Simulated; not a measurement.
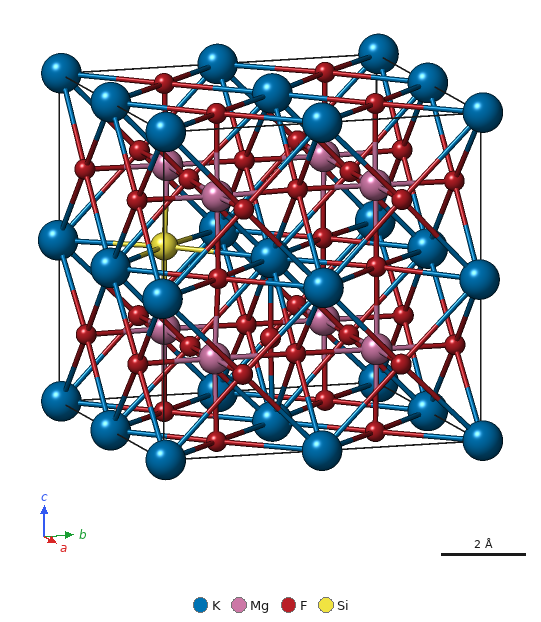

The input geometry (ball-and-stick view of the cell of the calculation, seen slightly off an axis).

# Geometry relaxation, with input and output: K8Mg8F24Si (charge −1) (part 1 of 3)

System: K8Mg8F24Si (defect cell, 41 atoms in the cell, total charge −1).
Method: DFT, PBEsol, PAW, plane waves.

**Log**
```
Pseudopotentials: kind: paw
Functional definition: PBEsol
  exchange = pbesol_x
  correlation = pbesol_c
Crystal: 41 atoms, lattice volume = 508.656 Å³
Basis set: ecut = 420 eV, 9843 PW (Γ), exchange–correlation on 108×108×108 points (8 copies of the dense FFT grid, shifted against one another)
Bands: 204, of which v1, the nominal top of the filled ones, is band 163 counted from 1 (162 counted from 0)
Symmetry: 1 space group operations
k-points: 1
Non-local potential: K, projectors of the file, l = 0: 3, l = 1: 2, l = 2: 2
Non-local potential: Mg, projectors of the file, l = 0: 3, l = 1: 2, l = 2: 1
Non-local potential: F, projectors of the file, l = 0: 2, l = 1: 2, l = 2: 1
Non-local potential: Si, projectors of the file, l = 0: 2, l = 1: 2, l = 2: 2
PAW form: soft (Blöchl's): semilocal exchange-correlation on the pseudo side does not see the compensation charge
PAW frozen core: K, regenerated for the run's functional, and the local potential with it (the file was generated under x = pbe(κ = 0.804, μ = 0.2195149727645171), c = pbe(β = 0.06672455060314922))
PAW frozen core: Mg, regenerated for the run's functional, and the local potential with it (the file was generated under x = pbe(κ = 0.804, μ = 0.2195149727645171), c = pbe(β = 0.06672455060314922))
PAW frozen core: F, regenerated for the run's functional, and the local potential with it (the file was generated under x = pbe(κ = 0.804, μ = 0.2195149727645171), c = pbe(β = 0.06672455060314922))
PAW frozen core: Si, regenerated for the run's functional, and the local potential with it (the file was generated under x = pbe(κ = 0.804, μ = 0.2195149727645171), c = pbe(β = 0.06672455060314922))
PAW one-centre angular grid: K, 110 points (default); XC on 64 Gauss nodes
PAW one-centre angular grid: Mg, 110 points (default); XC on 64 Gauss nodes
PAW one-centre angular grid: F, 110 points (default); XC on 64 Gauss nodes
PAW one-centre angular grid: Si, 110 points (default); XC on 64 Gauss nodes
Initial density: superposition of atomic densities (chi_scale 0.1, normalization cell, long waves kept (reshape's long-wave potential 0.47 eV rms))
Starting moments: Σ|m| = 1 μB on 10 of 41 sites
Initial wavefunctions: pseudopotential atomic-orbital guess
Functional: x = pbesol(κ = 0.804, μ = 0.12345679012345678), c = pbesol(β = 0.046)
SCF iter   1: F=—  HF=-47354.520613 eV  |F-HF|=—  |Δ(HF+E_count)|=         —  Δρ=1.01e-1 (↑9.36e-2 ↓1.01e-1)  dr2=2.43e2  dr2_m=6.30e-1  M=0.998 μB ∫|m|=1.040 μB  β_m=0.30  ethr=3.10e-3  ⟨swp⟩=7.0  Hψ=1734  notcnv=0  defer=30
preconditioner: auto → Resta (q_TF=auto, 2.532 Å⁻¹)  ε∞=4.0  [insulator: Δε(μ)=0.135 eV  Ē_g=14.871 eV  σ=0.010 eV  W_gap=1.00  n_scr=146 (ndim 8)  ℏωp=25.8 eV  f_vac=0.000  D(μ)=0.24/eV (n_scr^D=0)  ε∞_Penn≈4.0]
spin=Collinear: Resta preconditioning applied to the charge; magnetization (m = ρ↑ − ρ↓) channel mixes plain (no charge-response kernel on spin).
SCF iter   2: F=—  HF=-47306.480948 eV  |F-HF|=—  |Δ(HF+E_count)|=    4.80e1  Δρ=4.28e-2 (↑3.76e-2 ↓4.28e-2)  dr2=3.41e1  dr2_m=2.15e-1  M=0.928 μB ∫|m|=0.998 μB  β_m=0.30  ethr=3.10e-3  ⟨swp⟩=4.0  Hψ=960  notcnv=0  defer=70
SCF iter   3: F=—  HF=-47298.854679 eV  |F-HF|=—  |Δ(HF+E_count)|=    7.63e0  Δρ=2.19e-2 (↑1.93e-2 ↓2.19e-2)  dr2=1.07e1  dr2_m=1.13e-1  M=1.000 μB ∫|m|=1.054 μB  β_m=0.30  ethr=3.10e-3  ⟨swp⟩=4.0  Hψ=753  notcnv=0  defer=62
SCF iter   4: F=—  HF=-47296.466076 eV  |F-HF|=—  |Δ(HF+E_count)|=    2.39e0  Δρ=4.83e-2 (↑1.90e-2 ↓4.83e-2)  dr2=3.47e1  dr2_m=1.54e0  M=2.425 μB ∫|m|=2.442 μB  β_m=0.30  ethr=3.10e-3  ⟨swp⟩=3.0  Hψ=692  notcnv=0  defer=66
SCF iter   5: F=—  HF=-47297.033779 eV  |F-HF|=—  |Δ(HF+E_count)|=   5.68e-1  Δρ=2.47e-2 (↑1.39e-2 ↓2.47e-2)  dr2=6.38e0  dr2_m=2.94e-1  M=1.011 μB ∫|m|=1.118 μB  β_m=0.30  ethr=3.10e-3  ⟨swp⟩=2.5  Hψ=730  notcnv=0  defer=70
SCF iter   6: F=—  HF=-47296.388090 eV  |F-HF|=—  |Δ(HF+E_count)|=   6.46e-1  Δρ=1.99e-2 (↑9.58e-3 ↓1.99e-2)  dr2=3.77e0  dr2_m=5.17e-1  M=2.995 μB ∫|m|=3.046 μB  β_m=0.30  ethr=1.96e-3  ⟨swp⟩=2.0  Hψ=705  notcnv=0  defer=70
SCF iter   7: F=—  HF=-47296.312153 eV  |F-HF|=—  |Δ(HF+E_count)|=   7.59e-2  Δρ=1.50e-2 (↑7.16e-3 ↓1.50e-2)  dr2=2.50e0  dr2_m=2.74e-1  M=3.000 μB ∫|m|=3.044 μB  β_m=0.30  ethr=1.16e-3  ⟨swp⟩=2.0  Hψ=492  notcnv=0  defer=70
SCF iter   8: F=—  HF=-47295.777175 eV  |F-HF|=—  |Δ(HF+E_count)|=   5.35e-1  Δρ=7.78e-3 (↑4.54e-3 ↓7.78e-3)  dr2=4.12e-1  dr2_m=1.56e-1  M=3.000 μB ∫|m|=3.040 μB  β_m=0.30  ethr=7.69e-4  ⟨swp⟩=3.0  Hψ=563  notcnv=0  defer=70
Mixer restart at iter 8: flushing history
spin-set hold released at iteration 8 (site moments contracting): the magnetisation degrees of freedom join the quasi-Newton model from the next iteration; the mixer history was flushed
SCF iter   9: F=—  HF=-47295.825224 eV  |F-HF|=—  |Δ(HF+E_count)|=   4.80e-2  Δρ=5.26e-3 (↑3.68e-3 ↓5.26e-3)  dr2=2.00e-1  dr2_m=8.09e-2  M=3.000 μB ∫|m|=3.037 μB  β_m=0.62  ethr=1.27e-4  ⟨swp⟩=2.0  Hψ=586  notcnv=0  defer=71
SCF iter  10: F=—  HF=-47295.895460 eV  |F-HF|=—  |Δ(HF+E_count)|=   7.02e-2  Δρ=1.28e-3 (↑8.72e-4 ↓1.28e-3)  dr2=2.85e-2  dr2_m=1.45e-3  M=3.000 μB ∫|m|=3.033 μB  β_m=0.60  ethr=6.16e-5  ⟨swp⟩=4.0  Hψ=615  notcnv=0  defer=71
SCF iter  11: F=—  HF=-47295.890727 eV  |F-HF|=—  |Δ(HF+E_count)|=   4.73e-3  Δρ=6.22e-4 (↑3.48e-4 ↓6.22e-4)  dr2=2.67e-3  dr2_m=4.87e-4  M=3.000 μB ∫|m|=3.033 μB  β_m=0.80  ethr=8.78e-6  ⟨swp⟩=4.0  Hψ=722  notcnv=0  defer=72
SCF iter  12: F=—  HF=-47295.891696 eV  |F-HF|=—  |Δ(HF+E_count)|=   9.69e-4  Δρ=2.45e-4 (↑1.43e-4 ↓2.45e-4)  dr2=7.09e-4  dr2_m=2.89e-5  M=3.000 μB ∫|m|=3.033 μB  β_m=0.72  ethr=8.22e-7  ⟨swp⟩=2.0  Hψ=608  notcnv=0  defer=72
SCF iter  13: F=—  HF=-47295.891557 eV  |F-HF|=—  |Δ(HF+E_count)|=   1.39e-4  Δρ=8.84e-5 (↑4.69e-5 ↓8.84e-5)  dr2=7.78e-5  dr2_m=5.54e-6  M=3.000 μB ∫|m|=3.033 μB  β_m=0.72  ethr=2.18e-7  ⟨swp⟩=2.0  Hψ=568  notcnv=0  defer=72
SCF iter  14: F=—  HF=-47295.891546 eV  |F-HF|=—  |Δ(HF+E_count)|=   1.08e-5  Δρ=2.34e-5 (↑1.88e-5 ↓2.34e-5)  dr2=6.27e-6  dr2_m=4.57e-7  M=3.000 μB ∫|m|=3.033 μB  β_m=0.80  ethr=6.92e-9  ⟨swp⟩=20.0  Hψ=4441  notcnv=0
SCF iter  15: F=-47295.891548 eV  HF=-47295.891548 eV  |F-HF|=9.19e-8  |Δ(HF+E_count)|=   1.77e-6  Δρ=5.75e-6 (↑5.65e-6 ↓5.75e-6)  dr2=5.70e-7  dr2_m=9.53e-9  M=3.000 μB ∫|m|=3.033 μB  ethr=1.93e-9  ⟨swp⟩=9.5  Hψ=2791  notcnv=0
SCF 1 converged in 15 iterations: F = -47295.891548 eV  dr2 = 5.70e-7
  greatest PAW one-centre occupation: 1.000 electrons in one spin orbital (limit 2), on the Mg atom at site 9 (counted from 0), in its partial waves of l = 1
relax step   1: F+E_penalty+E_count = -47295.89154801 eV  Δ(F+E_penalty+E_count) = +0.000e0 eV  max|allowed force component| = 8.598e0 eV/Å  Δτ_max = 0.0000 Å  (15 SCF iters, dr2 threshold 2.25e-5 eV, accepted)
Initial density: handed on by an earlier stage of this run
Starting moments: Σ|m| = 1 μB on 10 of 41 sites; this step starts from the density that it was given
Initial wavefunctions: those handed on with the density
iter 1 solved again at ethr=4.28e-4 eV; its pass at ethr=3.10e-3 eV (dr2=1.39e0 eV) is discarded
SCF iter   1: F=—  HF=-47301.265058 eV  |F-HF|=—  |Δ(HF+E_count)|=         —  Δρ=9.73e-3 (↑9.72e-3 ↓9.73e-3)  dr2=1.39e0  dr2_m=2.19e-2  M=3.000 μB ∫|m|=3.037 μB  β_m=0.30  ethr=4.28e-4  ⟨swp⟩=1.0  Hψ=1581  notcnv=0  defer=65
preconditioner: auto → Resta (q_TF=auto, 2.532 Å⁻¹)  ε∞=3.2  [insulator: Δε(μ)=0.984 eV  Ē_g=17.493 eV  σ=0.010 eV  W_gap=1.00  n_scr=146 (ndim 8)  ℏωp=25.8 eV  f_vac=0.023  D(μ)=0.00/eV (n_scr^D=0)  ε∞_Penn≈3.2]
spin=Collinear: Resta preconditioning applied to the charge; magnetization (m = ρ↑ − ρ↓) channel mixes plain (no charge-response kernel on spin).
SCF iter   2: F=—  HF=-47300.989167 eV  |F-HF|=—  |Δ(HF+E_count)|=   2.76e-1  Δρ=6.37e-3 (↑6.21e-3 ↓6.37e-3)  dr2=6.09e-1  dr2_m=1.08e-2  M=3.000 μB ∫|m|=3.034 μB  β_m=0.57  ethr=4.28e-4  ⟨swp⟩=2.0  Hψ=527  notcnv=0  defer=65
relax step   2: F+E_penalty+E_count = -47300.79142709 eV  Δ(F+E_penalty+E_count) = -4.900e0 eV  max|allowed force component| = 3.394e0 eV/Å  Δτ_max = 0.1947 Å  (6 SCF iters, dr2 threshold 1.00e-4 eV, accepted)
preconditioner: auto → Resta (q_TF=auto, 2.532 Å⁻¹)  ε∞=3.2  [insulator: Δε(μ)=0.976 eV  Ē_g=17.502 eV  σ=0.010 eV  W_gap=1.00  n_scr=146 (ndim 8)  ℏωp=25.8 eV  f_vac=0.022  D(μ)=0.00/eV (n_scr^D=0)  ε∞_Penn≈3.2]
spin=Collinear: Resta preconditioning applied to the charge; magnetization (m = ρ↑ − ρ↓) channel mixes plain (no charge-response kernel on spin).
relax step   3: F+E_penalty+E_count = -47302.52874871 eV  Δ(F+E_penalty+E_count) = -1.737e0 eV  max|allowed force component| = 1.483e0 eV/Å  Δτ_max = 0.2000 Å  (6 SCF iters, dr2 threshold 1.00e-4 eV, accepted)
preconditioner: auto → Resta (q_TF=auto, 2.532 Å⁻¹)  ε∞=3.2  [insulator: Δε(μ)=0.981 eV  Ē_g=17.517 eV  σ=0.010 eV  W_gap=1.00  n_scr=146 (ndim 8)  ℏωp=25.8 eV  f_vac=0.021  D(μ)=0.00/eV (n_scr^D=0)  ε∞_Penn≈3.2]
spin=Collinear: Resta preconditioning applied to the charge; magnetization (m = ρ↑ − ρ↓) channel mixes plain (no charge-response kernel on spin).
relax step   4: F+E_penalty+E_count = -47303.02059158 eV  Δ(F+E_penalty+E_count) = -4.918e-1 eV  max|allowed force component| = 6.394e-1 eV/Å  Δτ_max = 0.2000 Å  (6 SCF iters, dr2 threshold 1.00e-4 eV, accepted)
preconditioner: auto → Resta (q_TF=auto, 2.532 Å⁻¹)  ε∞=3.2  [insulator: Δε(μ)=1.036 eV  Ē_g=17.534 eV  σ=0.010 eV  W_gap=1.00  n_scr=146 (ndim 8)  ℏωp=25.8 eV  f_vac=0.021  D(μ)=0.00/eV (n_scr^D=0)  ε∞_Penn≈3.2]
spin=Collinear: Resta preconditioning applied to the charge; magnetization (m = ρ↑ − ρ↓) channel mixes plain (no charge-response kernel on spin).
relax step   5: F+E_penalty+E_count = -47303.35552497 eV  Δ(F+E_penalty+E_count) = -3.349e-1 eV  max|allowed force component| = 3.274e-1 eV/Å  Δτ_max = 0.1966 Å  (6 SCF iters, dr2 threshold 7.61e-5 eV, accepted)
preconditioner: auto → Resta (q_TF=auto, 2.532 Å⁻¹)  ε∞=3.2  [insulator: Δε(μ)=0.977 eV  Ē_g=17.538 eV  σ=0.010 eV  W_gap=1.00  n_scr=146 (ndim 8)  ℏωp=25.8 eV  f_vac=0.021  D(μ)=0.00/eV (n_scr^D=0)  ε∞_Penn≈3.2]
spin=Collinear: Resta preconditioning applied to the charge; magnetization (m = ρ↑ − ρ↓) channel mixes plain (no charge-response kernel on spin).
relax step   6: F+E_penalty+E_count = -47303.55998035 eV  Δ(F+E_penalty+E_count) = -2.045e-1 eV  max|allowed force component| = 2.240e-1 eV/Å  Δτ_max = 0.2000 Å  (7 SCF iters, dr2 threshold 1.99e-5 eV, accepted)
preconditioner: auto → Resta (q_TF=auto, 2.532 Å⁻¹)  ε∞=3.2  [insulator: Δε(μ)=0.978 eV  Ē_g=17.526 eV  σ=0.010 eV  W_gap=1.00  n_scr=146 (ndim 8)  ℏωp=25.8 eV  f_vac=0.021  D(μ)=0.00/eV (n_scr^D=0)  ε∞_Penn≈3.2]
spin=Collinear: Resta preconditioning applied to the charge; magnetization (m = ρ↑ − ρ↓) channel mixes plain (no charge-response kernel on spin).
relax step   7: F+E_penalty+E_count = -47303.64516383 eV  Δ(F+E_penalty+E_count) = -8.518e-2 eV  max|allowed force component| = 2.234e-1 eV/Å  Δτ_max = 0.1946 Å  (7 SCF iters, dr2 threshold 1.32e-5 eV, accepted)
preconditioner: auto → Resta (q_TF=auto, 2.532 Å⁻¹)  ε∞=3.2  [insulator: Δε(μ)=0.839 eV  Ē_g=17.534 eV  σ=0.010 eV  W_gap=1.00  n_scr=146 (ndim 8)  ℏωp=25.8 eV  f_vac=0.021  D(μ)=0.00/eV (n_scr^D=0)  ε∞_Penn≈3.2]
spin=Collinear: Resta preconditioning applied to the charge; magnetization (m = ρ↑ − ρ↓) channel mixes plain (no charge-response kernel on spin).
relax step   8: F+E_penalty+E_count = -47303.66229436 eV  Δ(F+E_penalty+E_count) = -1.713e-2 eV  max|allowed force component| = 1.664e-1 eV/Å  Δτ_max = 0.1352 Å  (6 SCF iters, dr2 threshold 2.34e-5 eV, accepted)
preconditioner: auto → Resta (q_TF=auto, 2.532 Å⁻¹)  ε∞=3.2  [insulator: Δε(μ)=0.876 eV  Ē_g=17.537 eV  σ=0.010 eV  W_gap=1.00  n_scr=146 (ndim 8)  ℏωp=25.8 eV  f_vac=0.021  D(μ)=0.00/eV (n_scr^D=0)  ε∞_Penn≈3.2]
spin=Collinear: Resta preconditioning applied to the charge; magnetization (m = ρ↑ − ρ↓) channel mixes plain (no charge-response kernel on spin).
relax step   9: F+E_penalty+E_count = -47303.67802194 eV  Δ(F+E_penalty+E_count) = -1.573e-2 eV  max|allowed force component| = 3.754e-2 eV/Å  Δτ_max = 0.0671 Å  (6 SCF iters, dr2 threshold 1.54e-5 eV, accepted)
preconditioner: auto → Resta (q_TF=auto, 2.532 Å⁻¹)  ε∞=3.2  [insulator: Δε(μ)=0.868 eV  Ē_g=17.543 eV  σ=0.010 eV  W_gap=1.00  n_scr=146 (ndim 8)  ℏωp=25.8 eV  f_vac=0.021  D(μ)=0.00/eV (n_scr^D=0)  ε∞_Penn≈3.2]
spin=Collinear: Resta preconditioning applied to the charge; magnetization (m = ρ↑ − ρ↓) channel mixes plain (no charge-response kernel on spin).
relax step  10: F+E_penalty+E_count = -47303.68015218 eV  Δ(F+E_penalty+E_count) = -2.130e-3 eV  max|allowed force component| = 3.594e-2 eV/Å  Δτ_max = 0.0768 Å  (8 SCF iters, accepted)
preconditioner: auto → Resta (q_TF=auto, 2.532 Å⁻¹)  ε∞=3.2  [insulator: Δε(μ)=0.847 eV  Ē_g=17.528 eV  σ=0.010 eV  W_gap=1.00  n_scr=146 (ndim 8)  ℏωp=25.8 eV  f_vac=0.021  D(μ)=0.00/eV (n_scr^D=0)  ε∞_Penn≈3.2]
spin=Collinear: Resta preconditioning applied to the charge; magnetization (m = ρ↑ − ρ↓) channel mixes plain (no charge-response kernel on spin).
relax step  11: F+E_penalty+E_count = -47303.70075620 eV  Δ(F+E_penalty+E_count) = -2.060e-2 eV  max|allowed force component| = 1.053e-1 eV/Å  Δτ_max = 0.2000 Å  (10 SCF iters, accepted)
preconditioner: auto → Resta (q_TF=auto, 2.532 Å⁻¹)  ε∞=3.2  [insulator: Δε(μ)=0.861 eV  Ē_g=17.556 eV  σ=0.010 eV  W_gap=1.00  n_scr=146 (ndim 8)  ℏωp=25.8 eV  f_vac=0.021  D(μ)=0.00/eV (n_scr^D=0)  ε∞_Penn≈3.2]
spin=Collinear: Resta preconditioning applied to the charge; magnetization (m = ρ↑ − ρ↓) channel mixes plain (no charge-response kernel on spin).
```

Time and hardware: the PBEsol relaxation behind this (41 atoms in its input) took 2.2 min on 8 threads of Arm Neoverse V1. The command was `dft run in.yaml --threads 8 --pin off --max-ram 13300MiB --runs-dir r --events-out ev --progress --plain`. The host was shared, and the program was a development build.
